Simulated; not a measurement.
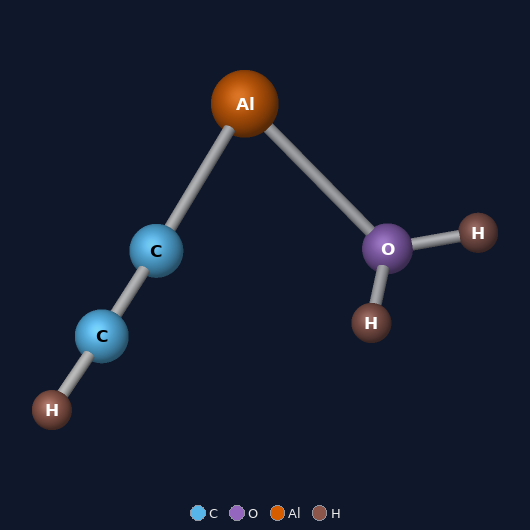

The picture shows a molecular structure as a ball-and-stick model.

Give the formula.

C2H3AlO, 7 atoms: 2 carbon, 3 hydrogen, 1 aluminium and 1 oxygen.

Give the symmetry (Schoenflies symbol).

C1.

How many atoms are distinct by symmetry?

7: 1 C, 1 C, 1 O, 1 Al, 1 H, 1 H, 1 H.

How many bonds of each kind are drawn?

2 O–H, 1 C–C, 1 C–H, 1 Al–O, 1 C–Al. Sticks follow a distance rule.

More results for the same structure follow; atom numbers are the same in all pictures, views and colours differ. The geometry was computed by an optimisation with PBE0-D4/def2-TZVP. No frequency run is at hand to confirm it as a minimum.

**Dipole moment**

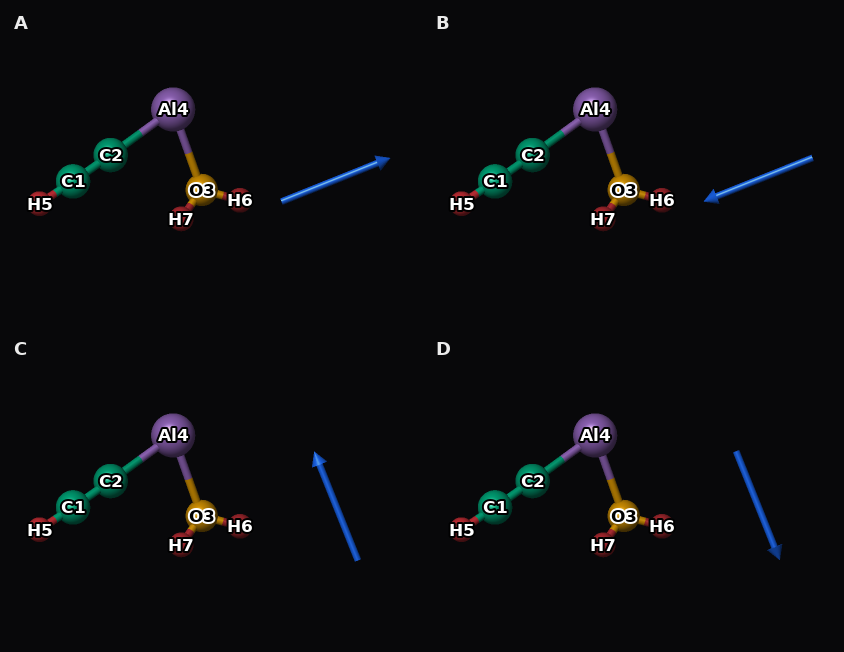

The same molecule four times, each with an arrow. No frequency run is at hand to confirm it as a minimum. Level of theory: RKS PBE0-D4/def2-TZVP.

Which arrow points along the dipole moment, from the negative to the positive end?

D. The dipole moment is 4.34 D; it points from the side of Al4 to the side of H6, H7 (the outermost atoms at the two ends).

**Charges**

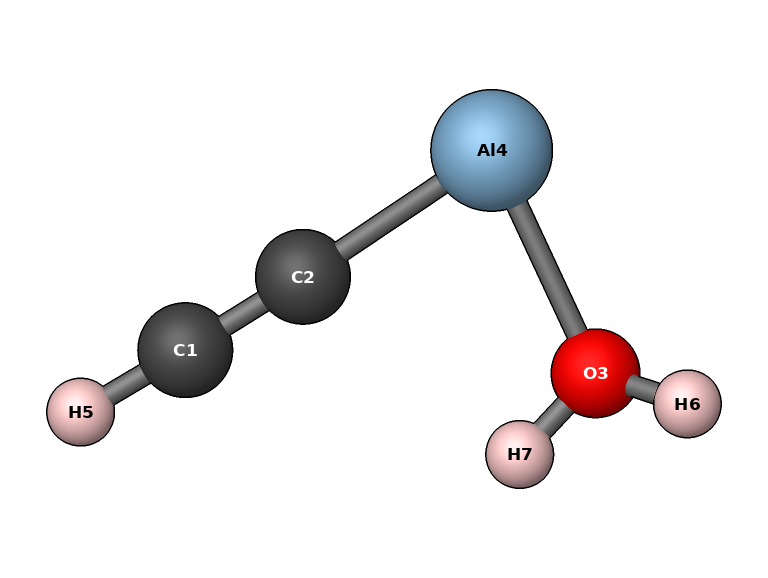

The questions are on Mulliken charges. No frequency run is at hand to confirm it as a minimum. Method: RKS PBE0-D4/def2-TZVP.

Which atom carries the highest charge (most positive or least negative)?

H7 (0.36 e).

And the lowest?

O3 (−0.53 e).

Give the Mulliken charges atom by atom.

```csv
atom,value (e)
C1,−0.18
C2,−0.30
O3,−0.53
Al4,0.13
H5,0.17
H6,0.35
H7,0.36
```

**Electronic properties**

No frequency run is at hand to confirm it as a minimum. Method: RKS PBE0-D4/def2-TZVPP.

Estimate the dispersion correction.

−10.6 kJ/mol.

What is the LUMO energy (Kohn–Sham orbital)?

−1.18 eV.

What is the HOMO energy (Kohn–Sham orbital)?

−5.37 eV.

Mulliken values depend strongly on the basis set and can even reverse the polarity of a bond.

Wall-clock times with 7 atoms in the input: PBE0-D4/def2-TZVPP, 3.5 s; PBE0-D4/def2-TZVP, 32 s. They ran on 2 threads of Arm Neoverse V1. Launch command: `dft run in.yaml --threads 2 --pin off --events-out ev --progress --plain --max-ram 4352MiB`. The times give a sense of scale, and aren't a controlled comparison. The hosts were shared with other jobs. The program was a development build.
